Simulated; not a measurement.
BH₃O₂F: geometry relaxation

- system: BH₃O₂F, multiplicity 2
- method: UHF/def2-SVP

The input holds or restrains some coordinates. It belongs to a series of runs on one base structure; here: pulled along the bonds that form and break, towards end A.

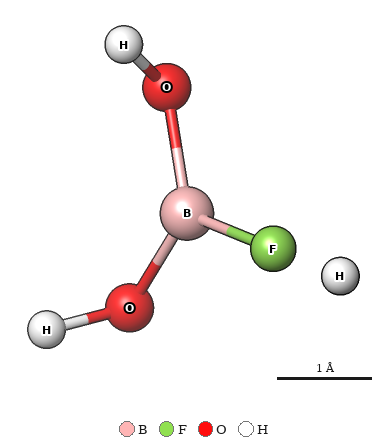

Figure 1. The input geometry (ball-and-stick view, seen at a tilt). Bond lengths as drawn: B–F 1.57 Å, B–O 1.41 Å and H–O 1.01 Å.

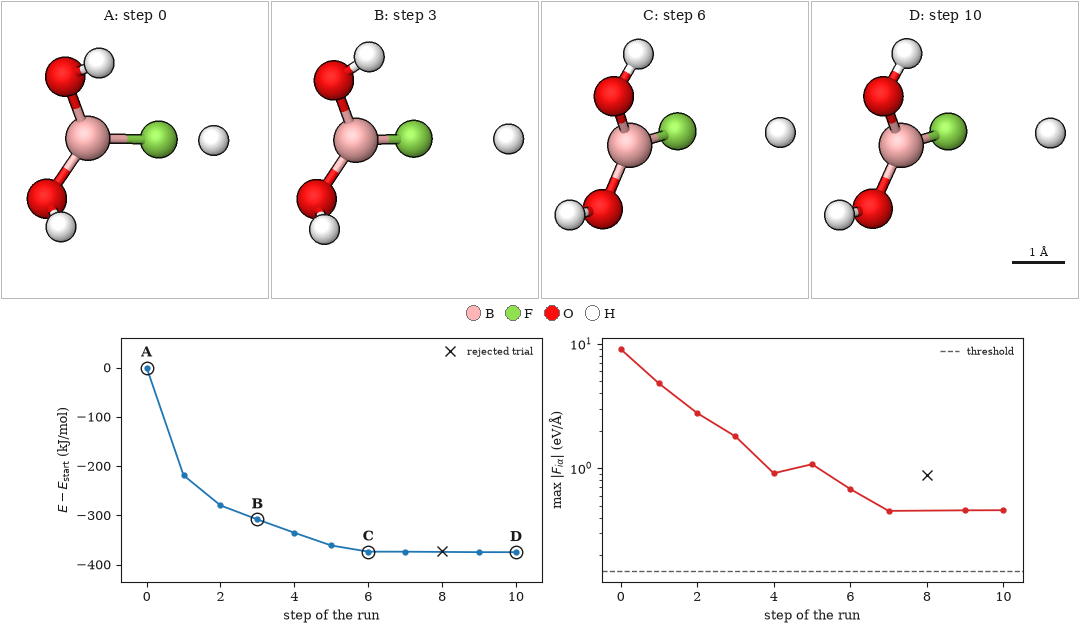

Figure 2. Frames of the restrained relaxation (ball-and-stick view, seen at a tilt) above the curves, on which the letters mark them (the first geometry is step 0 here and step 1 in the log).

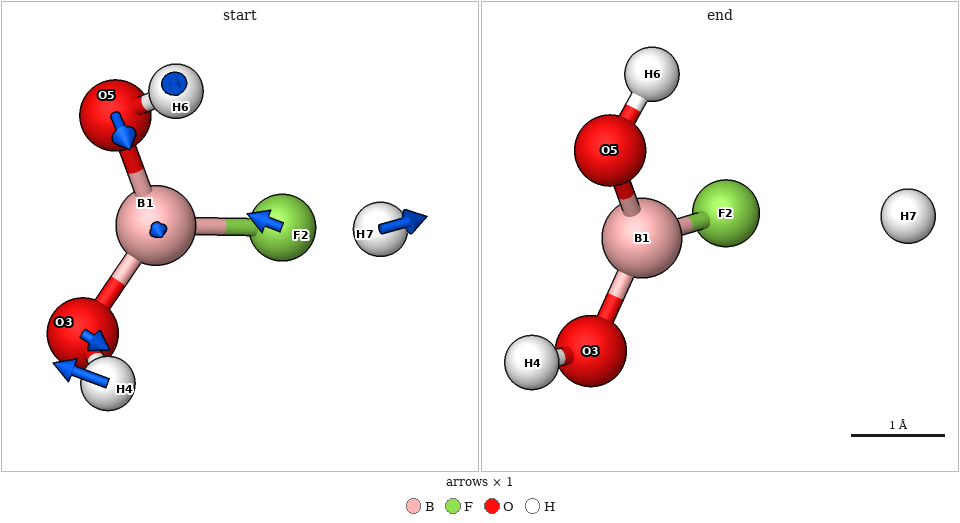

Figure 3. Before (left) and after (right) the restrained relaxation, at one scale (ball-and-stick view, seen at a tilt). The blue arrows give the displacements, at true length. The largest move after the best rigid fit is that of H4, 0.65 Å. By element the largest moves are H 0.65 Å, O 0.59 Å, F 0.42 Å, B 0.21 Å. Among the contacts that change: B1–F2 1.570 → 1.323 Å, B1–O3 1.410 → 1.339 Å, O3–H4 1.010 → 0.944 Å, B1–O5 1.410 → 1.347 Å. Among the angles that change: B1–O5–H6 109.5° → 114.7°, B1–O3–H4 109.5° → 113.9°. Over 10 geometry steps the energy falls by 374.9 kJ/mol. The largest force component goes from 9.1 to 0.46 eV/Å. The line search rejected the trial step at point 8 (counted from 0) and went back. (Atoms are counted from 1 in the order of the input.)

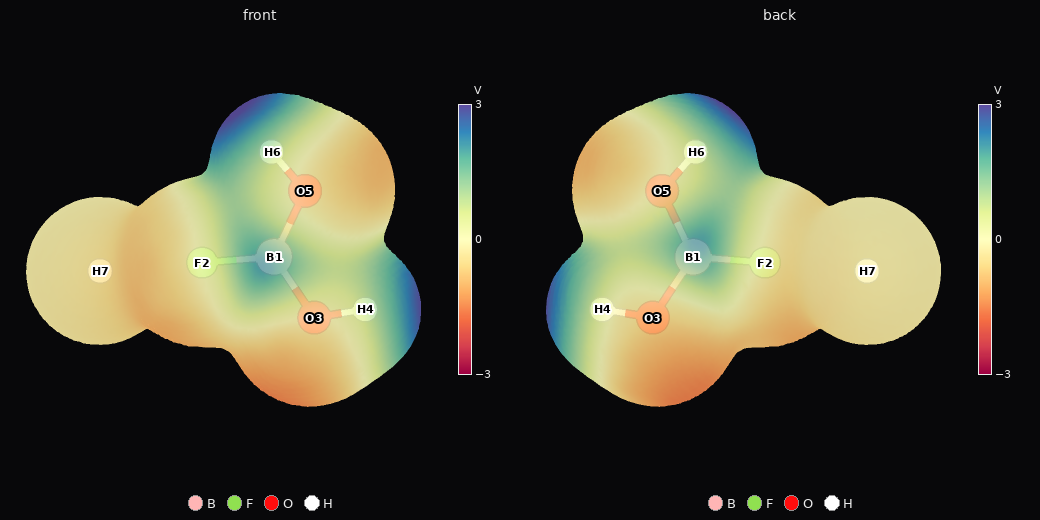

Figure 4. The electrostatic potential painted on the density surface at 0.002 e/bohr³, seen at a tilt and from behind; the colour scale runs from red (negative) to blue (positive).

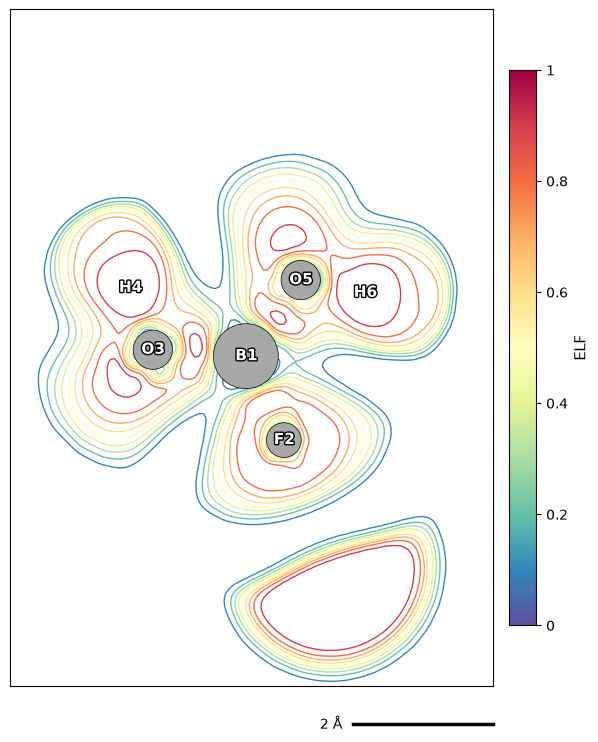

Figure 5. Electron localisation function on the plane of atoms F2, B1 and O5. Grey discs, where drawn, cover atomic cores. B–F (1.32 Å): the ELF peaks at about 0.90 between the atoms, which marks a shared but strongly polarised pair. O–H (0.94 Å): the ELF climbs to about 1 towards the hydrogen, as it does in any bond to H (a covalent bond by its length).

These pictures come from the run below.

## The input
```yaml
crystal:
  periodic: [false, false, false]
  atoms:
    - { symbol: B, position_ang: [0.0, 0.0, 0.0] }
    - { symbol: F, position_ang: [0.0, 0.0, 1.57] }
    - { symbol: O, position_ang: [1.2211, 0.0, -0.705] }
    - { symbol: H, position_ang: [1.5209, -0.9519, -0.8599] }
    - { symbol: O, position_ang: [-1.2211, 0.0, -0.705] }
    - { symbol: H, position_ang: [-1.7308, -0.8467, -0.4965] }
    - { symbol: H, position_ang: [0.0, 0.0, 2.79] }
magnetization:
  spin_polarized: true
  initial_magnetization: 1
basis:
  gaussian: { orbitals: def2-SVP }
hamiltonian:
  xc: hf
relax:
  f_tol: 0.15
  max_steps: 25
  restrain:
    - { distance: [1, 6], at: 2.12, k: 30.0 }
    - { distance: [0, 1], at: 1.32, k: 30.0 }
output:
  orbitals: {}
```

Run as:
```bash
dft run input.yaml --threads 1 --pin off --max-ram 2048MiB --backend cpu --events-out ev --progress --plain --runs-dir out
```

## Output
```
The last accepted step is kept in [file] (removed where the run ends without a failure and the disk answers)
Engine: dft, aarch64-unknown-linux-gnu
Functional definition: HF
  exchange = exact_x
  correlation = 0
755 factors; integrals over basis functions are off by at most 3.6e-4 eV
mean field evaluation 1: about -7487.6449 eV, gradient 3.0e1 eV
mean field evaluation 2: about -7487.7497 eV, gradient 3.1e1 eV
mean field evaluation 4: about -7492.0566 eV, gradient 3.1e0 eV
mean field evaluation 8: about -7492.2536 eV, gradient 2.2e-1 eV
mean field -7492.25430087 eV, -275.3352671247 hartree, gradient 2.2e-5 eV, S^2 0.754099; 0 other end points of the search recorded, 0 dependent functions left out
the calculation of the forces begins
reference -7492.25430087 eV, -275.3352671247 hartree; 17, 16 occupied and 54, 55 virtual orbitals, 755 factors
relax step   1: F+E_penalty+E_count = -7492.25430087 eV  Δ(F+E_penalty+E_count) = +0.000e0 eV  max|allowed force component| = 9.070e0 eV/Å  E_restraint = 13.08750000 eV  max|allowed force component, restraints' pulls added| = 4.357e1 eV/Å  Δτ_max = 0.0000 Å  (47 SCF iters, accepted)
  distance F 1 - H 6 = 1.2200 Å
  distance B 0 - F 1 = 1.5700 Å
these checks for a lower state are left out or cut short: starts, cluster_reference, orbital_swaps, neighbouring_geometries, increment
755 factors; integrals over basis functions are off by at most 3.0e-4 eV
mean field evaluation 16: about -7493.4891 eV, gradient 1.1e1 eV
mean field -7494.52203170 eV, -275.4186046956 hartree, gradient 1.2e-5 eV, S^2 0.750758; 0 other end points of the search recorded, 0 dependent functions left out
[... from here on the field's lines of each further geometry are left out, up to the last ...]
relax step   2: F+E_penalty+E_count = -7494.52203170 eV  Δ(F+E_penalty+E_count) = -2.268e0 eV  max|allowed force component| = 4.804e0 eV/Å  E_restraint = 4.27140036 eV  max|allowed force component, restraints' pulls added| = 2.316e1 eV/Å  Δτ_max = 0.1911 Å  (41 SCF iters, accepted)
relax step   3: F+E_penalty+E_count = -7495.15520259 eV  Δ(F+E_penalty+E_count) = -6.332e-1 eV  max|allowed force component| = 2.772e0 eV/Å  E_restraint = 0.45686976 eV  max|allowed force component, restraints' pulls added| = 5.824e0 eV/Å  Δτ_max = 0.1949 Å  (35 SCF iters, accepted)
relax step   4: F+E_penalty+E_count = -7495.45025061 eV  Δ(F+E_penalty+E_count) = -2.950e-1 eV  max|allowed force component| = 1.800e0 eV/Å  E_restraint = 0.00513325 eV  max|allowed force component, restraints' pulls added| = 1.800e0 eV/Å  Δτ_max = 0.1988 Å  (34 SCF iters, accepted)
relax step   5: F+E_penalty+E_count = -7495.73027277 eV  Δ(F+E_penalty+E_count) = -2.800e-1 eV  max|allowed force component| = 9.103e-1 eV/Å  E_restraint = 0.00585330 eV  max|allowed force component, restraints' pulls added| = 9.103e-1 eV/Å  Δτ_max = 0.2000 Å  (37 SCF iters, accepted)
relax step   6: F+E_penalty+E_count = -7495.99835945 eV  Δ(F+E_penalty+E_count) = -2.681e-1 eV  max|allowed force component| = 1.076e0 eV/Å  E_restraint = 0.00555155 eV  max|allowed force component, restraints' pulls added| = 1.076e0 eV/Å  Δτ_max = 0.2000 Å  (37 SCF iters, accepted)
relax step   7: F+E_penalty+E_count = -7496.12821219 eV  Δ(F+E_penalty+E_count) = -1.299e-1 eV  max|allowed force component| = 6.796e-1 eV/Å  E_restraint = 0.00512787 eV  max|allowed force component, restraints' pulls added| = 8.807e-1 eV/Å  Δτ_max = 0.2000 Å  (40 SCF iters, accepted)
relax step   8: F+E_penalty+E_count = -7496.12906923 eV  Δ(F+E_penalty+E_count) = -8.570e-4 eV  max|allowed force component| = 4.535e-1 eV/Å  E_restraint = 0.00507041 eV  max|allowed force component, restraints' pulls added| = 6.468e-1 eV/Å  Δτ_max = 0.0498 Å  (36 SCF iters, accepted)
relax step   9: F+E_penalty+E_count = -7496.10523286 eV  Δ(F+E_penalty+E_count) = +2.384e-2 eV  max|allowed force component| = 8.889e-1 eV/Å  E_restraint = 0.00115254 eV  max|allowed force component, restraints' pulls added| = 9.217e-1 eV/Å  Δτ_max = 0.0757 Å  (35 SCF iters, rejected (line search))
relax step  10: F+E_penalty+E_count = -7496.13878058 eV  Δ(F+E_penalty+E_count) = -9.711e-3 eV  max|allowed force component| = 4.581e-1 eV/Å  E_restraint = 0.00382017 eV  max|allowed force component, restraints' pulls added| = 1.686e-1 eV/Å  Δτ_max = 0.0378 Å  (35 SCF iters, accepted)
the calculation of the forces begins
reference -7496.13938944 eV, -275.4780414960 hartree; 17, 16 occupied and 54, 55 virtual orbitals, 755 factors
relax step  11: F+E_penalty+E_count = -7496.13938944 eV  Δ(F+E_penalty+E_count) = -6.089e-4 eV  max|allowed force component| = 4.593e-1 eV/Å  E_restraint = 0.00365742 eV  max|allowed force component, restraints' pulls added| = 4.883e-3 eV/Å  Δτ_max = 0.0133 Å  (36 SCF iters, accepted)
  distance F 1 - H 6 = 2.1353 Å
  distance B 0 - F 1 = 1.3230 Å
755 factors; integrals over basis functions are off by at most 6.1e-4 eV
mean field evaluation 96: about -7496.1394 eV, gradient 7.8e-3 eV
mean field -7496.13938944 eV, -275.4780414960 hartree, gradient 8.1e-5 eV, S^2 0.750104; 1 other end points of the search recorded, 0 dependent functions left out
the calculation of the forces begins
reference -7496.13938944 eV, -275.4780414960 hartree; 17, 16 occupied and 54, 55 virtual orbitals, 755 factors
Total energy: -7496.13938944 eV, -275.4780414960 hartree
Atom 0 at     0.087809    -0.193124    -0.015495 Å, force     0.016964    -0.027856    -0.083471 eV/Å
Atom 1 at    -0.092609     0.228573     1.225402 Å, force    -0.000733     0.076295    -0.376262 eV/Å
Atom 2 at     1.338838    -0.262962    -0.486662 Å, force    -0.000263     0.000837     0.003512 eV/Å
Atom 3 at     1.395308    -0.573043    -1.376786 Å, force     0.001203    -0.000568    -0.003843 eV/Å
Atom 4 at    -0.975614    -0.539821    -0.766431 Å, force    -0.002038     0.001404     0.001326 eV/Å
Atom 5 at    -1.810330    -0.451130    -0.333250 Å, force    -0.002154    -0.000586    -0.000550 eV/Å
Atom 6 at    -0.153302    -0.007093     3.346822 Å, force    -0.012979    -0.049525     0.459288 eV/Å
Dipole moment:    -0.289189    -0.124989    -0.334173 e Å
```

## Trajectory as extended XYZ (Å, eV, eV/Å), 11 frames, from step=1 to step=11
```
7
Properties=species:S:1:pos:R:3:forces:R:3 step=1 energy=-7492.25430
B     0.0000    0.0000    0.0000    0.0228   0.2036  -0.0884
F     0.0000    0.0000    1.5700   -0.0389  -0.1081  -9.0698
O     1.2211    0.0000   -0.7050   -1.5411  -2.8144   1.7572
H     1.5209   -0.9519   -0.8599   -0.7035   2.8838   0.3783
O    -1.2211    0.0000   -0.7050    1.1648  -2.9148   2.6321
H    -1.7308   -0.8467   -0.4965    1.0989   2.7556  -0.4320
H     0.0000    0.0000    2.7900   -0.0031  -0.0057   4.8226
7
Properties=species:S:1:pos:R:3:forces:R:3 step=2 energy=-7494.52203
B    -0.0001   -0.0030   -0.0260   -0.0204  -0.0257   0.7321
F    -0.0006   -0.0021    1.3790   -0.0308  -0.0564  -4.8036
O     1.2110   -0.0160   -0.6911   -0.7778  -1.5648   0.7586
H     1.5148   -0.9315   -0.8560   -0.3734   1.7039   0.1659
O    -1.2105   -0.0192   -0.6909    0.6730  -1.7074   1.0596
H    -1.7243   -0.8267   -0.4935    0.5289   1.6487  -0.1165
H    -0.0001   -0.0002    2.9721    0.0005   0.0016   2.2040
7
Properties=species:S:1:pos:R:3:forces:R:3 step=3 energy=-7495.15520
B    -0.0005   -0.0082   -0.0540   -0.0393  -0.2099  -2.7723
F    -0.0021   -0.0033    1.2134   -0.0284   0.0496   2.4361
O     1.2030   -0.0293   -0.6903   -0.0923  -0.2776  -0.1262
H     1.5132   -0.9131   -0.8574    0.0295   0.4458  -0.1132
O    -1.2001   -0.0394   -0.6946    0.2448  -0.5703  -0.4169
H    -1.7236   -0.8062   -0.4904   -0.1156   0.5600   0.1606
H     0.0002    0.0010    3.1670    0.0013   0.0024   0.8321
7
Properties=species:S:1:pos:R:3:forces:R:3 step=4 energy=-7495.45025
B     0.0101   -0.1088   -0.1010    0.0054   1.2869  -0.1593
F    -0.0149   -0.0183    1.2262   -0.0707  -0.4819  -0.5677
O     1.2207   -0.0237   -0.7244   -0.4114  -0.6455   0.2576
H     1.5965   -0.8664   -0.9475    0.0265   0.3380  -0.1438
O    -1.1714   -0.0899   -0.7741   -0.2043  -1.7998   0.3684
H    -1.8239   -0.7277   -0.4464    0.6569   1.2895  -0.2164
H    -0.0270    0.0362    3.3607   -0.0024   0.0129   0.4612
7
Properties=species:S:1:pos:R:3:forces:R:3 step=5 energy=-7495.73027
B     0.0492   -0.1089   -0.0753   -0.2559   0.2973  -0.5198
F    -0.0439   -0.0319    1.2445    0.0142  -0.0605  -0.4436
O     1.2647   -0.0321   -0.6661    0.2337  -0.9103   0.1360
H     1.5274   -0.8288   -1.1313   -0.3080   0.9069   0.0813
O    -1.0861   -0.2186   -0.8085    0.0590  -0.8526   0.4466
H    -1.8112   -0.6368   -0.3503    0.2709   0.5997  -0.1576
H    -0.1101    0.0585    3.3806   -0.0139   0.0197   0.4570
7
Properties=species:S:1:pos:R:3:forces:R:3 step=6 energy=-7495.99836
B     0.0723   -0.1274   -0.0536   -0.0021   0.1332  -0.5846
F    -0.0969    0.1593    1.2332    0.0347   0.0460  -0.7376
O     1.3182   -0.1196   -0.5720   -0.1860  -0.5439   0.3258
H     1.4395   -0.7496   -1.2722   -0.0990   0.4944  -0.0418
O    -1.0126   -0.4037   -0.8261    0.0720  -0.2602   1.0755
H    -1.7818   -0.5399   -0.2778    0.1914   0.1678  -0.4963
H    -0.1487   -0.0177    3.3621   -0.0110  -0.0372   0.4589
7
Properties=species:S:1:pos:R:3:forces:R:3 step=7 energy=-7496.12821
B     0.0922   -0.1705   -0.0356    0.0948  -0.2061   0.6796
F    -0.0937    0.2392    1.2129    0.0711   0.2102  -0.4387
O     1.3481   -0.2640   -0.4836   -0.0716   0.0096  -0.4257
H     1.3903   -0.5848   -1.3742    0.1076   0.0541   0.1451
O    -0.9755   -0.5375   -0.7554   -0.2414  -0.0255  -0.3854
H    -1.8019   -0.4583   -0.3030    0.0554   0.0123  -0.0284
H    -0.1696   -0.0227    3.3325   -0.0160  -0.0547   0.4535
7
Properties=species:S:1:pos:R:3:forces:R:3 step=8 energy=-7496.12907
B     0.0800   -0.1775   -0.0411    0.1569  -0.1744   0.4505
F    -0.0948    0.2426    1.2054    0.0222   0.1783  -0.4177
O     1.3368   -0.2654   -0.4872    0.0870   0.0660  -0.1914
H     1.4399   -0.5817   -1.3711   -0.0971   0.0043   0.0360
O    -0.9952   -0.5394   -0.7546   -0.1743  -0.0118  -0.2555
H    -1.8098   -0.4516   -0.2821    0.0204  -0.0064  -0.0754
H    -0.1668   -0.0256    3.3243   -0.0151  -0.0559   0.4535
7
Properties=species:S:1:pos:R:3:forces:R:3 step=9 energy=-7496.10523 accepted=F
B     0.0966   -0.2379    0.0014   -0.0391   0.8889  -0.3378
F    -0.0931    0.2446    1.2186    0.0472  -0.1985  -0.2191
O     1.3452   -0.2598   -0.4835   -0.0467  -0.5129  -0.5856
H     1.3818   -0.5578   -1.3910    0.0418   0.1929   0.6223
O    -0.9724   -0.5413   -0.7602    0.1361  -0.3261   0.0144
H    -1.8010   -0.4394   -0.3222   -0.1230   0.0093   0.0352
H    -0.1669   -0.0071    3.3306   -0.0163  -0.0537   0.4705
7
Properties=species:S:1:pos:R:3:forces:R:3 step=10 energy=-7496.13878
B     0.0857   -0.1885   -0.0222    0.0304  -0.0525   0.0613
F    -0.0936    0.2349    1.2192   -0.0028   0.1030  -0.3772
O     1.3380   -0.2623   -0.4859    0.0415   0.0109  -0.0521
H     1.4060   -0.5772   -1.3733   -0.0157  -0.0025  -0.0093
O    -0.9807   -0.5400   -0.7636   -0.0107  -0.0072  -0.0751
H    -1.8096   -0.4516   -0.3199   -0.0294   0.0006  -0.0058
H    -0.1556   -0.0140    3.3393   -0.0132  -0.0523   0.4581
7
Properties=species:S:1:pos:R:3:forces:R:3 step=11 energy=-7496.13939
B     0.0878   -0.1931   -0.0155    0.0170  -0.0279  -0.0835
F    -0.0926    0.2286    1.2254   -0.0007   0.0763  -0.3763
O     1.3388   -0.2630   -0.4867   -0.0003   0.0008   0.0035
H     1.3953   -0.5730   -1.3768    0.0012  -0.0006  -0.0038
O    -0.9756   -0.5398   -0.7664   -0.0020   0.0014   0.0013
H    -1.8103   -0.4511   -0.3332   -0.0022  -0.0006  -0.0006
H    -0.1533   -0.0071    3.3468   -0.0130  -0.0495   0.4593
```

## Results in brief

- outcome: converged under the restraints of the input
- total energy: −7496.1394 eV
- mean-field energy: −7496.1394 eV
- ⟨S²⟩: 0.750
- largest force (length of the vector) at the end, held atoms and coordinates included: 0.462 eV/Å
- hardware: 1 thread of Arm Neoverse V2, 24 GiB of memory available, shared host
- wall time: 12 s
- peak memory: 0.13 GiB
